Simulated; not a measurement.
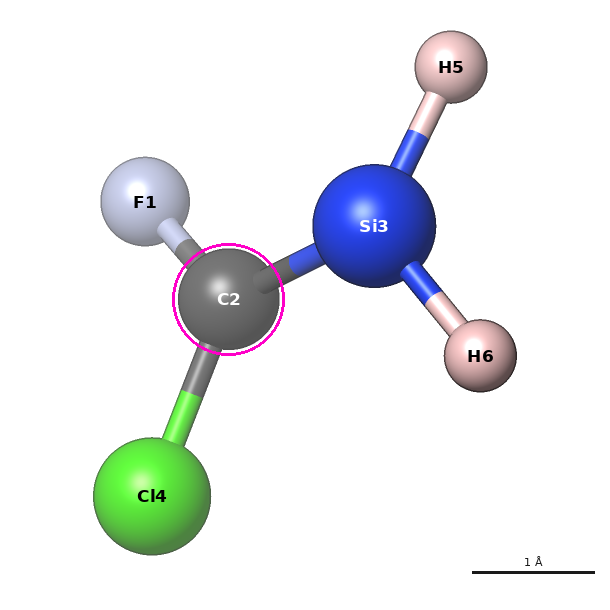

Orthographic view. Depth is shown by fading: the farther an atom, the more it takes the colour of the background. The geometry was computed by an optimisation with PBE-D4/def2-SVP. No frequency run is at hand to confirm it as a minimum.

**Which atoms are bonded to the circled atom?**

The circled atom is C2; it is bonded to F1, Si3, Cl4.

**Which two atoms are farthest apart in space?**

Cl4 and H5, 4.36 Å.

**Of C2 and Si3, which is nearer the viewer?**

Si3; the bond to C2 points away from the viewer, so it looks shorter than its 1.78 Å.

**Which atom is farthest from the viewer?**

F1, 1.3 Å behind the mean position.

Cost: the run behind this (6 atoms in its input) took 18 s (wall time) on 2 threads of Arm Neoverse V1. The host was shared with other jobs. The program was a development build.
